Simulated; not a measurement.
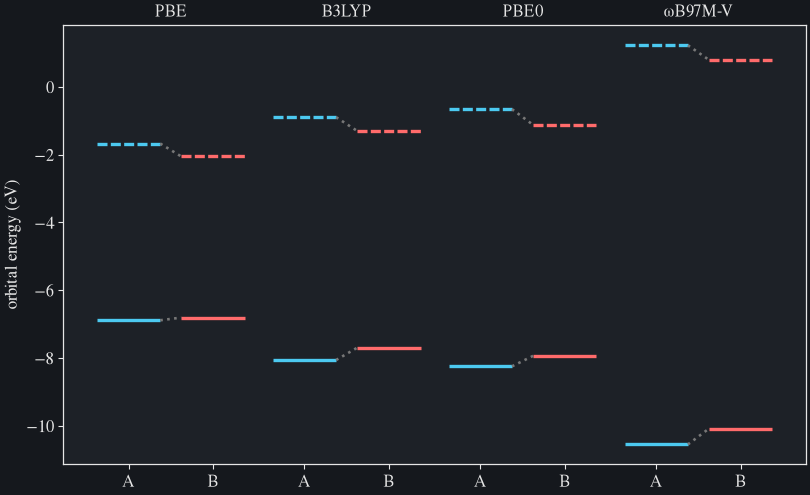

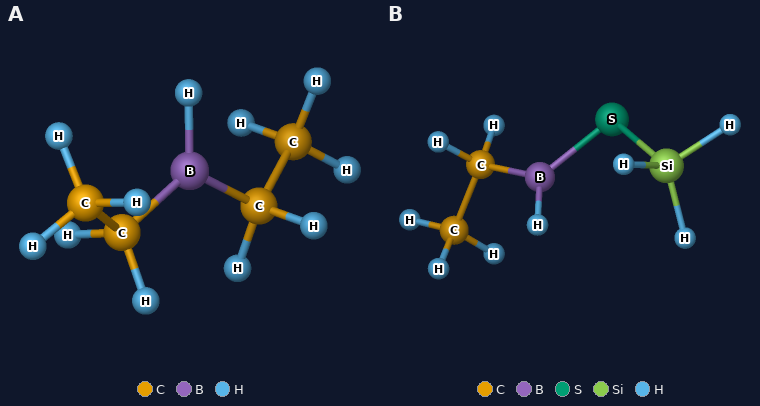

One change: A, C₄H₁₁B (SMILES CCBCC), becomes B, C₂H₉BSSi (SMILES CCBS[SiH3]). C₂H₅ on B is replaced by SiH₃S (bound through S). HOMO (solid) and LUMO (dashed) computed in def2-TZVPP at PBE0-D4/def2-TZVP geometries, both minima by their frequencies, gas phase. Empty levels above zero depend strongly on the basis.

What does the change do to HOMO and LUMO?

PBE: the HOMO rises by 0.08 eV, the LUMO falls by 0.38 eV, and the separation goes from 5.21 to 4.75 eV. B3LYP: the HOMO rises by 0.36 eV, the LUMO falls by 0.41 eV, and the separation goes from 7.17 to 6.39 eV. PBE0: the HOMO rises by 0.31 eV, the LUMO falls by 0.46 eV, and the separation goes from 7.59 to 6.81 eV. ωB97M-V: the HOMO rises by 0.47 eV, the LUMO falls by 0.43 eV, and the separation goes from 11.78 to 10.88 eV.

Do the functionals agree on the effect?

They agree on the direction for both levels; the HOMO shift lies between 0.08 and 0.47 eV and the LUMO shift between −0.46 and −0.38 eV, while the separations themselves differ by up to 6.6 eV between functionals.

Note: one conformer of each flexible molecule.
